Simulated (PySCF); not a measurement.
## Excited-state calculation, with input and output: C$_{5}$H$_{7}$FSSi

System: C$_{5}$H$_{7}$FSSi, SMILES Fc1ccc(C[SiH3])s1.
Method: TDA PBE0/def2-SVPD, vertical, gas phase, core orbitals frozen in the response (PySCF 2.14.0).

The run did not end well. The geometry comes from this level: GFN2-xTB.

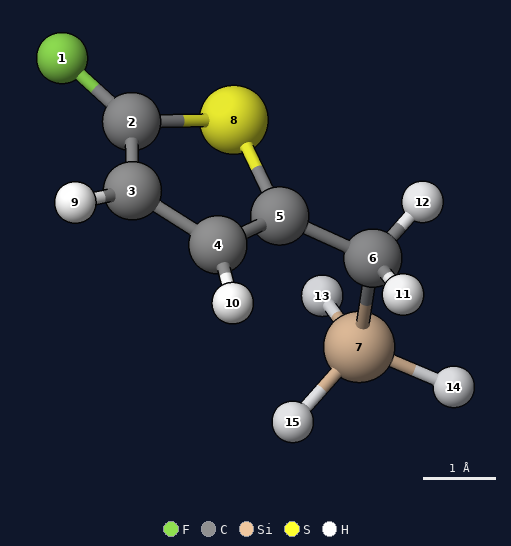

Fig. 1: The structure as given in the input (ball-and-stick view, seen at a tilt; atoms are numbered from 1 in the order of the input). Bond lengths as drawn: C–C 1.35 to 1.48 Å, C–F 1.34 Å, C–H 1.07 to 1.09 Å, C–S 1.73 to 1.74 Å, C–Si 1.92 Å and H–Si 1.46 Å.

### Input file
```
{"job": {"kind": "uv", "xc": "PBE0", "basis": "def2-SVPD", "nstates": 1, "ntriplets": 5, "tda": true, "scf": {"max_cycle": 2, "diis": false}}, "charge": 0, "multiplicity": 1}
F     -3.391040     1.603623     0.707293
C     -2.367594     0.816108     0.363527
C     -2.381518    -0.175968    -0.555047
C     -1.114150    -0.799571    -0.656402
C     -0.175293    -0.281698     0.178331
C      1.252246    -0.648292     0.298536
Si     2.354861     0.498112    -0.773594
S     -0.827876     1.022933     1.130253
H     -3.247859    -0.449610    -1.127636
H     -0.914580    -1.614287    -1.329007
H      1.381726    -1.683554    -0.018349
H      1.568757    -0.578456     1.339264
H      2.203161     1.871435    -0.296421
H      3.737469     0.044367    -0.624165
H      1.917278     0.382848    -2.164149
```

The first line tells a small driver script what to run in PySCF; the rest is the geometry in Å.

Run on 1 CPU thread, shared host.

Command:
```bash
OMP_NUM_THREADS=1 python <driver script> task.json out
```

### Output
```
final grid: 128920 points
cycle   1  E = -981.1862196713  dE =  1.199e+00  |g| = 5.065e-01  |ddm| = 7.040e+00
cycle   2  E = -981.1166562150  dE =  6.956e-02  |g| = 7.402e-01  |ddm| = 2.067e+00
SCF not converged, last energy = -981.1166562150
```

### Outcome

- outcome: not converged
- total energy: −981.116656 hartree
- HOMO: −5.76 eV
- LUMO: −0.29 eV
- dipole moment: 5.30 D
- wall time: 6.4 s
- peak memory: 0.8 GiB

### Diagnosis

Some settings of this run were drawn to be unusual or wrong. The run did not converge. At least one of its steps failed, so the values that rest on that step are not results.

Hardware used: one thread of Arm Neoverse V1. The machine was shared with other jobs.
